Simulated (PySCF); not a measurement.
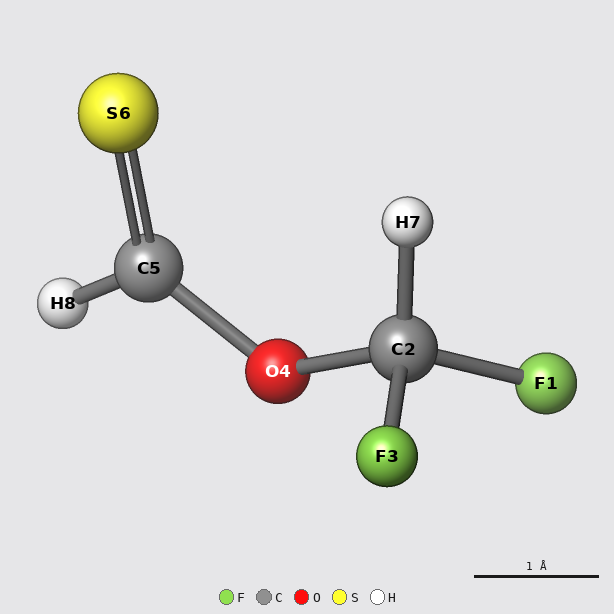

Atoms carry their numbers in the input. Geometry: an end point of a reaction path computed with GFN2-xTB.

Estimate the angles F1–C2–F3, F1–C2–O4, F1–C2–H7, F3–C2–O4, F3–C2–H7, O4–C2–H7, C2–O4–C5, O4–C5–S6, O4–C5–H8, S6–C5–H8.

| angle | degrees |
| --- | --- |
| F1–C2–F3 | 106.9 |
| F1–C2–O4 | 108.1 |
| F1–C2–H7 | 109.8 |
| F3–C2–O4 | 109.9 |
| F3–C2–H7 | 108.8 |
| O4–C2–H7 | 113.1 |
| C2–O4–C5 | 119.4 |
| O4–C5–S6 | 127.4 |
| O4–C5–H8 | 109.5 |
| S6–C5–H8 | 123.1 |

The PBE0/pcSseg-1 NMR shielding run behind this (8 atoms in its input) needed 5.2 s on one thread of Intel Xeon 6975P-C, with a peak memory of 0.53 GiB. The host was shared, so the time is rough.
